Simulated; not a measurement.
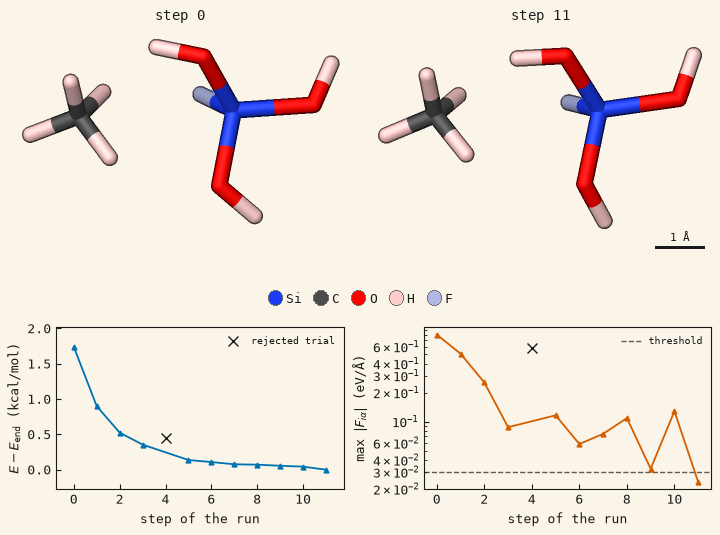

First and last geometry of a relaxation of CH$_{7}$FO$_{3}$Si, with the history of the run. Style: stick. Shown face on.

The run was meant to prepare an end point of a later path (reaction) calculation, from a guessed geometry; whether the relaxed structure still is that end point isn't judged here.

Method: RKS LDA/def2-SVP. Settings: no spin polarisation; force threshold 0.03 eV/Å; at most 50 steps.

> What do the curves and the structures tell?

It converged. The atom that moves furthest after the best rigid fit is an H atom (0.30 Å). By element the largest moves are H 0.30 Å, F 0.24 Å, O 0.17 Å, Si 0.13 Å, C 0.09 Å. Near-neighbour distances that change, for instance: F–Si 1.652 → 1.623 Å, C–H 1.092 → 1.109 Å, H–O 0.997 → 0.980 Å, O–Si 1.638 → 1.632 Å. Bond angles that change, for instance: Si–O–H 113.4° → 118.1°, O–Si–O 105.6° → 109.7°, O–Si–F 111.1° → 108.6°. Among other motions, groups turn about O–Si by about 30°. Over 10 accepted moves (11 points after the start) the energy falls by 1.74 kcal/mol. The largest force component goes from 0.8 to 0.024 eV/Å. The line search rejected the trial step at point 4 of the run, counted from 0. The run took 21 s on 4 threads of Arm Neoverse N1, on a shared host, peak memory 0.17 GiB.
